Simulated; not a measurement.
# SiHg2 (model cell, started as cuprite): from the cell to its phonons

Task: relax SiHg2 (model cell, started as cuprite), then find its harmonic phonons.

Calculated with an electronic-structure code; DFT LDA, scalar-relativistic, plane waves, PAW.

The structure was built from a prototype and need not be the compound's stable phase.

### Step 1. The structure

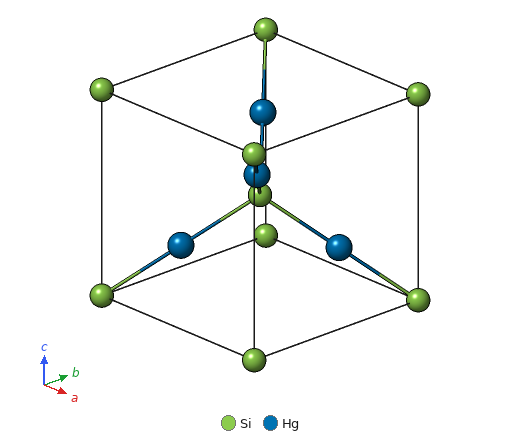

Start, viewed from a free direction; silicon green, mercury blue. Bonds to atoms that aren't drawn are left out. Some periodic images of atoms are drawn too.

### Step 2. Relaxation, k-mesh 4×4×4

Harmonic phonons are second derivatives at a point where the forces vanish, and they are wanted at zero stress, so atoms and cell are relaxed first.

Input file input.yaml:

```yaml
crystal:
  lattice:
    - [6.03585, 0.0, 0.0]
    - [0.0, 6.03585, 0.0]
    - [0.0, 0.0, 6.03585]
  atoms:
    - { symbol: Si, position: [0.0, 0.0, 0.0] }
    - { symbol: Si, position: [0.5, 0.5, 0.5] }
    - { symbol: Hg, position: [0.25, 0.25, 0.25] }
    - { symbol: Hg, position: [0.75, 0.75, 0.25] }
    - { symbol: Hg, position: [0.75, 0.25, 0.75] }
    - { symbol: Hg, position: [0.25, 0.75, 0.75] }
kpoints:
  mp_grid: { grid: [4, 4, 4] }
hamiltonian:
  xc: lda
scf:
  occupations: { method: gaussian, width: 0.02 }
output:
  forces: true
  stress: true
  eigenvalues: true
relax:
  adjacent_minimum: "off"
  f_tol: 0.005
  max_steps: 80
  cell: { stress_tol: 0.05 }
```

Run with:

```
$ dft run input.yaml --threads 8 --pin off --max-ram 14336MiB --backend cpu --events-out ev --progress --plain --runs-dir out
```

Numbers of over 12 decimals in the logs are rounded to 6 here.

What it wrote:

```text
Engine: dft, aarch64-unknown-linux-gnu
Pseudopotentials: kind: paw
Pseudopotential: Si, paw, valence charge 4, recommended cutoff 420 eV (normal), Si.paw
Pseudopotential: Hg, paw, valence charge 20, recommended cutoff 420 eV (normal), Hg.paw
Functional definition: SPW92
  exchange = slater_x
  correlation = pw_c
Crystal: 6 atoms, lattice volume = 219.895 Å³
Basis set: ecut = 420 eV, 4337 PW (Γ)
Bands: 53, of which v1, the nominal top of the filled ones, is band 44 counted from 1 (43 counted from 0)
Symmetry: 48 space group operations
Space group: Pn-3m (ITA 224), of the structure as read, at distance tolerance 6.0e-5 Å
k-points: 10 of 64
Non-local potential: Si, projectors of the file, l = 0: 2, l = 1: 2, l = 2: 2
Non-local potential: Hg, projectors of the file, l = 0: 3, l = 1: 2, l = 2: 2, l = 3: 1
PAW form: soft (Blöchl's): semilocal exchange-correlation on the pseudo side does not see the compensation charge
PAW frozen core: Si, regenerated for the run's functional, and the local potential with it (the file was generated under x = pbe(κ = 0.804, μ = 0.219515), c = pbe(β = 0.066725))
PAW frozen core: Hg, regenerated for the run's functional, and the local potential with it (the file was generated under x = pbe(κ = 0.804, μ = 0.219515), c = pbe(β = 0.066725))
PAW one-centre angular grid: Si, 110 points (default); XC on 64 Gauss nodes
PAW one-centre angular grid: Hg, 590 points (default); XC on 64 Gauss nodes
Initial density: superposition of atomic densities (neutral atoms: chi_scale 0, normalization atom), corrected by the library's trained network
Initial wavefunctions: pseudopotential atomic-orbital guess
Functional: x = slater, c = lda
SCF iter   1: F=—  HF=-55304.353211 eV  |F-HF|=—  |Δ(HF+E_count)|=         —  Δρ=3.41e-3  dr2=3.90e-2  ethr=1.77e-3  ⟨swp⟩=8.2  Hψ=2176  notcnv=0  defer=1
preconditioner: auto → Resta (q_TF=auto, 2.342 Å⁻¹)  ε∞=5.6  [insulator: Δε(μ)=0.710 eV  Ē_g=8.759 eV  σ=0.020 eV  W_gap=1.00  n_scr=56 (ndim 8)  ℏωp=18.7 eV  f_vac=0.196  D(μ)=0.00/eV (n_scr^D=0)  ε∞_Penn≈5.6]
SCF iter   2: F=—  HF=-55304.347045 eV  |F-HF|=—  |Δ(HF+E_count)|=   6.17e-3  Δρ=1.71e-3  dr2=8.44e-3  ethr=4.43e-5  ⟨swp⟩=2.8  Hψ=956  notcnv=0  defer=33
SCF iter   3: F=—  HF=-55304.346873 eV  |F-HF|=—  |Δ(HF+E_count)|=   1.71e-4  Δρ=5.46e-4  dr2=1.24e-3  ethr=9.59e-6  ⟨swp⟩=2.1  Hψ=823  notcnv=0  defer=33
SCF iter   4: F=—  HF=-55304.347287 eV  |F-HF|=—  |Δ(HF+E_count)|=   4.13e-4  Δρ=1.83e-4  dr2=1.18e-4  ethr=1.41e-6  ⟨swp⟩=2.6  Hψ=715  notcnv=0  defer=33
SCF iter   5: F=—  HF=-55304.347351 eV  |F-HF|=—  |Δ(HF+E_count)|=   6.41e-5  Δρ=4.74e-5  dr2=5.07e-6  ethr=1.35e-7  ⟨swp⟩=2.0  Hψ=769  notcnv=0  defer=33
SCF iter   6: F=—  HF=-55304.347259 eV  |F-HF|=—  |Δ(HF+E_count)|=   9.13e-5  Δρ=8.36e-6  dr2=2.34e-7  ethr=5.76e-9  ⟨swp⟩=2.1  Hψ=808  notcnv=0  defer=33
SCF iter   7: F=-55304.347260 eV  HF=-55304.347260 eV  |F-HF|=7.07e-9  |Δ(HF+E_count)|=   1.02e-7  Δρ=2.12e-6  dr2=2.11e-8  ethr=1.14e-10  ⟨swp⟩=10.0  Hψ=2128  notcnv=0
SCF 1 converged in 7 iterations: F = -55304.347260 eV  dr2 = 2.11e-8
  greatest PAW one-centre occupation: 1.000 electrons in one spin orbital (limit 2), on the Hg atom at site 4 (counted from 0), in its partial waves of l = 0
relax step   1: F+E_penalty+E_count = -55304.34725957 eV  Δ(F+E_penalty+E_count) = +0.000e0 eV  max|allowed force component| = 1.079e-17 eV/Å  Δτ_max = 0.0000 Å  P = -5.910 GPa  Ω = 219.895 Å³  (7 SCF iters, dr2 threshold 1.00e-7 eV, accepted)
Crystal: 6 atoms, lattice volume = 189.278 Å³
Basis set: ecut = 420 eV, 3743 PW (Γ)
Initial density: handed on by an earlier stage of this run
Initial wavefunctions: those handed on with the density
iter 1 solved again at ethr=2.59e-4 eV; its pass at ethr=3.10e-3 eV (dr2=2.28e-1 eV) is discarded
SCF iter   1: F=—  HF=-55305.338238 eV  |F-HF|=—  |Δ(HF+E_count)|=         —  Δρ=8.10e-3  dr2=2.42e-1  ethr=2.59e-4  ⟨swp⟩=2.1  Hψ=2612  notcnv=0
preconditioner: auto → Resta (q_TF=auto, 2.401 Å⁻¹)  ε∞=5.8  [insulator: Δε(μ)=0.728 eV  Ē_g=9.243 eV  σ=0.020 eV  W_gap=1.00  n_scr=32 (ndim 8)  ℏωp=20.2 eV  f_vac=0.090  D(μ)=0.00/eV (n_scr^D=0)  ε∞_Penn≈5.8]
SCF iter   2: F=—  HF=-55305.268846 eV  |F-HF|=—  |Δ(HF+E_count)|=   6.94e-2  Δρ=3.17e-3  dr2=3.76e-2  ethr=2.59e-4  ⟨swp⟩=2.8  Hψ=919  notcnv=0
SCF iter   3: F=—  HF=-55305.256536 eV  |F-HF|=—  |Δ(HF+E_count)|=   1.23e-2  Δρ=8.03e-4  dr2=1.88e-3  ethr=4.28e-5  ⟨swp⟩=3.0  Hψ=841  notcnv=0  defer=33
SCF iter   4: F=—  HF=-55305.256060 eV  |F-HF|=—  |Δ(HF+E_count)|=   4.76e-4  Δρ=2.53e-4  dr2=1.42e-4  ethr=2.14e-6  ⟨swp⟩=2.0  Hψ=773  notcnv=0  defer=33
SCF iter   5: F=—  HF=-55305.255952 eV  |F-HF|=—  |Δ(HF+E_count)|=   1.08e-4  Δρ=7.14e-5  dr2=9.80e-6  ethr=1.61e-7  ⟨swp⟩=2.1  Hψ=763  notcnv=0  defer=33
SCF iter   6: F=-55305.255952 eV  HF=-55305.255952 eV  |F-HF|=6.76e-8  |Δ(HF+E_count)|=   1.36e-7  Δρ=8.58e-6  dr2=1.77e-7  ethr=6.82e-10  ⟨swp⟩=9.2  Hψ=2657  notcnv=0
SCF 2 converged in 6 iterations: F = -55305.255952 eV  dr2 = 1.77e-7
  greatest PAW one-centre occupation: 1.000 electrons in one spin orbital (limit 2), on the Hg atom at site 2 (counted from 0), in its partial waves of l = 0
relax step   2: F+E_penalty+E_count = -55305.25595212 eV  Δ(F+E_penalty+E_count) = -9.087e-1 eV  max|allowed force component| = 5.551e-17 eV/Å  Δτ_max = 0.0000 Å  P = -2.956 GPa  Ω = 189.278 Å³  energy of the carried Pulay correction = +4.317e-3 eV  (6 SCF iters, dr2 threshold 6.00e-7 eV, accepted)
Crystal: 6 atoms, lattice volume = 166.225 Å³
Basis set: ecut = 420 eV, 3239 PW (Γ)
iter 1 solved again at ethr=2.29e-4 eV; its pass at ethr=3.10e-3 eV (dr2=2.01e-1 eV) is discarded
SCF iter   1: F=—  HF=-55305.391903 eV  |F-HF|=—  |Δ(HF+E_count)|=         —  Δρ=8.02e-3  dr2=2.03e-1  ethr=2.29e-4  ⟨swp⟩=2.5  Hψ=2766  notcnv=0
preconditioner: auto → Resta (q_TF=auto, 2.454 Å⁻¹)  ε∞=5.8  [insulator: Δε(μ)=0.319 eV  Ē_g=9.800 eV  σ=0.020 eV  W_gap=1.00  n_scr=32 (ndim 8)  ℏωp=21.6 eV  f_vac=0.026  D(μ)=0.00/eV (n_scr^D=0)  ε∞_Penn≈5.8]
SCF iter   2: F=—  HF=-55305.331405 eV  |F-HF|=—  |Δ(HF+E_count)|=   6.05e-2  Δρ=3.15e-3  dr2=3.18e-2  ethr=2.29e-4  ⟨swp⟩=2.9  Hψ=922  notcnv=0
SCF iter   3: F=—  HF=-55305.320795 eV  |F-HF|=—  |Δ(HF+E_count)|=   1.06e-2  Δρ=7.66e-4  dr2=1.38e-3  ethr=3.61e-5  ⟨swp⟩=3.0  Hψ=949  notcnv=0  defer=36
SCF iter   4: F=—  HF=-55305.320441 eV  |F-HF|=—  |Δ(HF+E_count)|=   3.53e-4  Δρ=2.11e-4  dr2=7.86e-5  ethr=1.57e-6  ⟨swp⟩=2.0  Hψ=770  notcnv=0  defer=36
SCF iter   5: F=—  HF=-55305.320325 eV  |F-HF|=—  |Δ(HF+E_count)|=   1.16e-4  Δρ=5.00e-5  dr2=4.29e-6  ethr=8.93e-8  ⟨swp⟩=2.7  Hψ=817  notcnv=0  defer=36
SCF iter   6: F=-55305.320325 eV  HF=-55305.320325 eV  |F-HF|=2.66e-8  |Δ(HF+E_count)|=   1.36e-7  Δρ=5.39e-6  dr2=6.11e-8  ethr=6.82e-10  ⟨swp⟩=11.0  Hψ=2313  notcnv=0
SCF 3 converged in 6 iterations: F = -55305.320325 eV  dr2 = 6.11e-8
relax step   3: F+E_penalty+E_count = -55305.32032513 eV  Δ(F+E_penalty+E_count) = -6.437e-2 eV  max|allowed force component| = 5.898e-17 eV/Å  Δτ_max = 0.0000 Å  P = +2.874 GPa  Ω = 166.225 Å³  energy of the carried Pulay correction = +8.021e-3 eV  (6 SCF iters, dr2 threshold 6.00e-7 eV, accepted)
[...]
relax step   4: F+E_penalty+E_count = -55305.39656198 eV  Δ(F+E_penalty+E_count) = -7.624e-2 eV  max|allowed force component| = 8.095e-17 eV/Å  Δτ_max = 0.0000 Å  P = -0.069 GPa  Ω = 175.637 Å³  energy of the carried Pulay correction = +6.456e-3 eV  (6 SCF iters, dr2 threshold 6.00e-7 eV, accepted)
[...]
relax step   5: F+E_penalty+E_count = -55305.39665896 eV  Δ(F+E_penalty+E_count) = -9.699e-5 eV  max|allowed force component| = 7.247e-17 eV/Å  Δτ_max = 0.0000 Å  P = -0.002 GPa  Ω = 175.384 Å³  energy of the carried Pulay correction = +6.497e-3 eV  (5 SCF iters, dr2 threshold 1.19e-8 eV, accepted)
Initial wavefunctions: pseudopotential atomic-orbital guess (no wavefunctions were taken with the density)
iter 1 solved again at ethr=3.91e-7 eV; its pass at ethr=3.10e-3 eV (dr2=3.44e-4 eV) is discarded
SCF iter   1: F=—  HF=-55305.391270 eV  |F-HF|=—  |Δ(HF+E_count)|=         —  Δρ=3.32e-4  dr2=2.63e-5  ethr=3.91e-7  ⟨swp⟩=3.1  Hψ=3460  notcnv=0
preconditioner: auto → Resta (q_TF=auto, 2.432 Å⁻¹)  ε∞=5.7  [insulator: Δε(μ)=0.343 eV  Ē_g=9.683 eV  σ=0.020 eV  W_gap=1.00  n_scr=32 (ndim 8)  ℏωp=21.0 eV  f_vac=0.050  D(μ)=0.00/eV (n_scr^D=0)  ε∞_Penn≈5.7]
SCF iter   2: F=—  HF=-55305.391266 eV  |F-HF|=—  |Δ(HF+E_count)|=   3.43e-6  Δρ=1.66e-4  dr2=6.18e-6  ethr=2.99e-8  ⟨swp⟩=2.8  Hψ=1025  notcnv=0
SCF iter   3: F=—  HF=-55305.391261 eV  |F-HF|=—  |Δ(HF+E_count)|=   4.78e-6  Δρ=2.65e-5  dr2=1.55e-7  ethr=7.02e-9  ⟨swp⟩=2.1  Hψ=926  notcnv=0
SCF iter   4: F=—  HF=-55305.391261 eV  |F-HF|=—  |Δ(HF+E_count)|=   4.59e-8  Δρ=1.44e-6  dr2=2.58e-9  ethr=1.76e-10  ⟨swp⟩=2.4  Hψ=972  notcnv=0
SCF iter   5: F=-55305.391261 eV  HF=-55305.391261 eV  |F-HF|=0.00e0  |Δ(HF+E_count)|=   1.25e-9  Δρ=1.53e-7  dr2=5.47e-11  ethr=1.00e-12  ⟨swp⟩=3.9  Hψ=2272  notcnv=0
SCF 6 converged in 5 iterations: F = -55305.391261 eV  dr2 = 5.47e-11
relax step   6: F+E_penalty+E_count = -55305.39126149 eV  Δ(F+E_penalty+E_count) = +5.397e-3 eV  max|allowed force component| = 7.479e-17 eV/Å  Δτ_max = 0.0000 Å  P = -0.015 GPa  Ω = 175.384 Å³  stress off target by 1.45e-2 GPa  SCF on the basis re-selected at this cell (its energy is not comparable with the rows above)  (5 SCF iters)
basis re-selected at this cell: Δ(F+E_penalty+E_count) = +5.397e-3 eV, ΔP = -0.013 GPa vs the last step (what re-selecting the basis moved, of the pressure what is left beyond the Pulay correction that the steps carried, after the strain that the cell walked since its last selection, with what the two solves' SCF thresholds leave and, on support functions, any second-order correction that the steps lacked; it is no measure of the basis error at this ecutwfc). The dense FFT grid was sized anew with the basis: this SCF ran on 40×40×40 points, the steps before it on 45×45×45, so part of this shift can come from that change (see relax.cell in the input reference). [rest of the remark cut]
SCF converged after 5 iterations
Free energy (F): -55305.391261 eV
Harris-Foulkes:  -55305.391261 eV  (|F-HF|=0.00e0)
Internal energy: -55305.391261 eV  (E = F + TS)
E sigma→0 (E₀):  -55305.391261 eV
Fermi energy:    7.888020 eV
--- Per-component energies (eV) ---
  E_band       = -2082.669357
  E_kinetic    = 2499.734913
  E_local      = -13355.805906  (includes V_loc(G=0)·N_el)
  E_nonlocal   = 369.431671
  E_hartree    = 5671.182298
  E_xc         = -985.488030
  E_vxc        = -1142.233399  (∫ρ·V_xc dr)
  E_paw        = -39591.412257  (= ΣΔE_a)
  E_vpaw       = -1796.165492  (= ΣTr[D̂ρ^β])
  E_aug_tail   = 0.003370  (compensation charges beyond the density's cutoff)
  E_ewald      = -9915.510353
  E_core_change = 2.473032  (= ΣΔE_core)
  E_smearing   = -0.000000  (= −TS)
  E_closure    = -0.000000  (closes the sum)
  Σ components = -55305.391261   (vs F -55305.391261, Δ=0.00e0)
--- Forces (eV/Å), atoms counted from 1 ---
  atom   1  Si    -0.00000000    -0.00000000    -0.00000000
  atom   2  Si     0.00000000     0.00000000    -0.00000000
  atom   3  Hg     0.00000000     0.00000000     0.00000000
  atom   4  Hg    -0.00000000     0.00000000     0.00000000
  atom   5  Hg     0.00000000    -0.00000000    -0.00000000
  atom   6  Hg     0.00000000    -0.00000000    -0.00000000
  max |Σ_I F_I| component: 1.62e-17 eV/Å
--- Stress (GPa, compression-positive) ---
       -0.014511       0.000000       0.000000
        0.000000      -0.014511      -0.000000
        0.000000      -0.000000      -0.014511
  P = ⅓ Tr σ = -0.0145 GPa (-0.145 kbar)
--- Band table (eV; the first three rows and the last of 10) ---
  k-point 0: bands = [... 40 lower, 4.5859, 7.2633, 7.2633, 7.2633, 8.0587, 8.0587, 9.9811, 12.5268, ... 5 higher]
  k-point 1: bands = [... 40 lower, 4.5627, 6.2396, 7.3777, 7.3777, 8.4956, 9.2224, 11.0150, 11.3377, ... 5 higher]
  k-point 2: bands = [... 40 lower, 4.7917, 4.7917, 7.4818, 7.4818, 9.6840, 9.6840, 11.3902, 11.3902, ... 5 higher]
  k-point 9: bands = [... 40 lower, 3.7900, 5.6995, 5.6995, 5.6995, 10.8173, 10.8173, 10.8173, 12.1688, ... 5 higher]
--- Relaxed structure (5 steps of the walk, 5 accepted, 1 SCFs on fresh bases) ---
  F+E_penalty+E_count = -55305.39126149 eV   max|allowed force component| = 7.479e-17 eV/Å   (the final SCF, on the basis selected at the relaxed cell)
  cell:  # Å, volume = 175.3839 Å³
    - [5.597532, 0, 0]
    - [0, 5.597532, 0.0]
    - [0, 0.0, 5.597532]
  atoms:
    - { symbol: Si, position: [0, 0, 0] }
    - { symbol: Si, position: [0.5, 0.5, 0.5] }
    - { symbol: Hg, position: [0.25, 0.25, 0.25] }
    - { symbol: Hg, position: [0.75, 0.75, 0.25] }
    - { symbol: Hg, position: [0.75, 0.25, 0.75] }
    - { symbol: Hg, position: [0.25, 0.75, 0.75] }
```

Elapsed: 5.5 s, on 8 threads of Arm Neoverse V2, shared host; peak memory 0.76 GiB.

The steps of the relaxation:

```
step  energy less that of the first step (eV)  largest force component (eV/Å)  pressure (GPa)  volume (Å³)
   1                                   0.0000                          0.0000           -5.91       219.89
   2                                  -0.9087                          0.0000           -2.96       189.28
   3                                  -0.9731                          0.0000            2.87       166.22
   4                                  -1.0493                          0.0000           -0.07       175.64
   5                                  -1.0494                          0.0000            0.00       175.38
  6*                                  -1.0440                          0.0000           -0.01       175.38
```

Relaxation steps marked * repeat the geometry before them on a plane-wave basis chosen anew for their cell, so energy and pressure can jump there.

The run keeps the 48 symmetry operations that it works with, so distortions that break them were not tested.

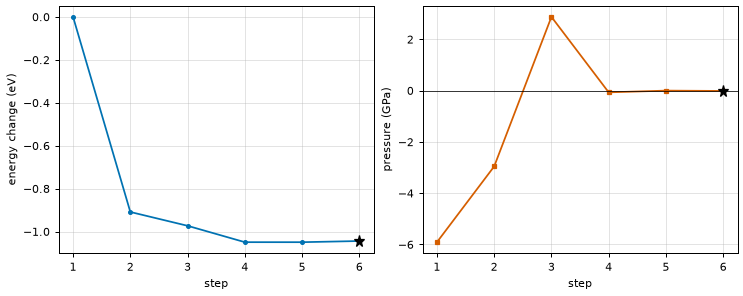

Energy and pressure along the relaxation. Stars mark steps on a basis chosen anew.

```
conventional cell, symmetrised  before  after   change
                         a (Å)   6.036  5.598   -7.3 %
                         b (Å)   6.036  5.598   -7.3 %
                         c (Å)   6.036  5.598   -7.3 %
              volume (Å³/atom)   36.65  29.23  -20.2 %
```

The relaxed structure:

```cif
data_structure
_symmetry_space_group_name_H-M 'P 1'
_symmetry_Int_Tables_number 1
_cell_length_a 5.5975
_cell_length_b 5.5975
_cell_length_c 5.5975
_cell_angle_alpha 90.000
_cell_angle_beta 90.000
_cell_angle_gamma 90.000
_cell_volume 175.38
loop_
_atom_site_label
_atom_site_type_symbol
_atom_site_fract_x
_atom_site_fract_y
_atom_site_fract_z
_atom_site_occupancy
Si1 Si 0.00000 0.00000 0.00000 1
Si2 Si 0.50000 0.50000 0.50000 1
Hg3 Hg 0.25000 0.25000 0.25000 1
Hg4 Hg 0.75000 0.75000 0.25000 1
Hg5 Hg 0.75000 0.25000 0.75000 1
Hg6 Hg 0.25000 0.75000 0.75000 1
```

Numbers from this step:

| Item | Value |
| --- | --- |
| pressure | -0.01451 GPa |
| gap on the k-mesh | 0.3427 eV |
| volume per atom | 29.23 Å³ |
| direct gap on mesh | 0.7954 eV |

In this step the volume went from 36.65 to 29.23 Å³/atom.

### Step 3. Bringing the structure to rest, k-mesh 6×6×6

The relaxation is repeated from its end, on the mesh and smearing that suit the cell and gap now reached.

input.yaml, the sections that differ from step 2:

```yaml
crystal:
  lattice:
    - [5.5975317964, 0.0, 0.0]
    - [0.0, 5.5975317964, 0.0]
    - [0.0, 0.0, 5.5975317964]
  atoms:
    - { symbol: Si, position: [0.0, 0.0, 0.0] }
    - { symbol: Si, position: [0.5, 0.5, 0.5] }
    - { symbol: Hg, position: [0.25, 0.25, 0.25] }
    - { symbol: Hg, position: [0.75, 0.75, 0.25] }
    - { symbol: Hg, position: [0.75, 0.25, 0.75] }
    - { symbol: Hg, position: [0.25, 0.75, 0.75] }
kpoints:
  mp_grid: { grid: [6, 6, 6] }
output:
  forces: true
  stress: true
  eigenvalues: true
  write_density: true
  write_potential: true
  elf: true
  volumetric_format: npy
# hamiltonian, scf, relax: as in step 2
```

What it wrote:

```text
[...]
Crystal: 6 atoms, lattice volume = 175.384 Å³
Basis set: ecut = 420 eV, 3407 PW (Γ)
Bands: 53, of which v1, the nominal top of the filled ones, is band 44 counted from 1 (43 counted from 0)
Symmetry: 48 space group operations
[...]
k-points: 20 of 216
[...]
cell:  # Å, volume = 175.3839 Å³
    - [5.5975317964, 0.0, 0.0]
    - [0.0, 5.5975317964, 0.0]
    - [0.0, 0.0, 5.5975317964]
  atoms:
    - { symbol: Si, position: [0.0, 0.0, 0.0] }
    - { symbol: Si, position: [0.5, 0.5, 0.5] }
    - { symbol: Hg, position: [0.25, 0.25, 0.25] }
    - { symbol: Hg, position: [0.750000, 0.750000, 0.25] }
    - { symbol: Hg, position: [0.750000, 0.25, 0.750000] }
    - { symbol: Hg, position: [0.25, 0.750000, 0.750000] }
[key lines of the parts left out:]
SCF converged after 4 iterations
Free energy (F): -55305.404511 eV
Fermi energy:    7.885722 eV
P = ⅓ Tr σ = -0.0453 GPa (-0.453 kbar)
```

It took 3 s on 8 threads; peak memory 0.69 GiB.

Little changed from the start: no atom moved by 0.005 Å and no cell edge by 0.1 %.

This step gave:

| Property | Result |
| --- | --- |
| pressure | -0.04534 GPa |
| gap on the k-mesh | 0.3485 eV |
| direct gap on mesh | 0.8017 eV |

In this step the volume went from 29.23 to 29.23 Å³/atom.

### Step 4. Relaxing to small forces for the phonons

Phonons need a cell at rest on their own settings, so the relaxation is repeated with tight tolerances on forces and stress, using the mesh and the filling of the phonon run that follows.

input.yaml, the sections that differ from step 3:

```yaml
scf:
  occupations: { method: fixed }
output:
  forces: true
  stress: true
  eigenvalues: true
relax:
  adjacent_minimum: "off"
  f_tol: 0.001
  max_steps: 60
  cell: { stress_tol: 0.01 }
# crystal, kpoints, hamiltonian: as in step 3
```

What it wrote:

```text
[...]
Crystal: 6 atoms, lattice volume = 175.384 Å³
Basis set: ecut = 420 eV, 3407 PW (Γ)
Bands: 53, of which v1, the nominal top of the filled ones, is band 44 counted from 1 (43 counted from 0)
Symmetry: 48 space group operations
[...]
k-points: 20 of 216
[...]
cell:  # Å, volume = 175.2212 Å³
    - [5.595800, 0, 0]
    - [0, 5.595800, 0.0]
    - [0.0, 0.0, 5.595800]
  atoms:
    - { symbol: Si, position: [0, 0, 0] }
    - { symbol: Si, position: [0.5, 0.5, 0.5] }
    - { symbol: Hg, position: [0.25, 0.25, 0.25] }
    - { symbol: Hg, position: [0.750000, 0.750000, 0.25] }
    - { symbol: Hg, position: [0.750000, 0.25, 0.750000] }
    - { symbol: Hg, position: [0.25, 0.750000, 0.750000] }
[key lines of the parts left out:]
SCF converged after 6 iterations
Free energy (F): -55305.404517 eV
Fermi energy:    7.722928 eV
P = ⅓ Tr σ = -0.0018 GPa (-0.018 kbar)
```

Wall time 3.9 s (8 threads); peak memory 0.69 GiB.

Little changed from the start: no atom moved by 0.005 Å and no cell edge by 0.1 %.

This step gave:

```yaml
pressure: -0.001786 GPa
gap_on_the_k_mesh: 0.3456 eV
volume_per_atom: 29.20 Å³
direct_gap_on_mesh: 0.7998 eV
```

The forces vanish by symmetry and the pressure is -0.002 GPa, within the tolerances set. The cell now holds 29.20 Å³/atom.

[end of part 1 of 2]

[Logs are printed without paths, hosts, clocks, repeated set-up lines and the standing remarks that a program may print on its own settings, such as how far it seeks lower states.]

[Hosts, paths, dates, database ids (printed as entryN), source tags and the programs' standing remarks are cut or masked in the printed files.]
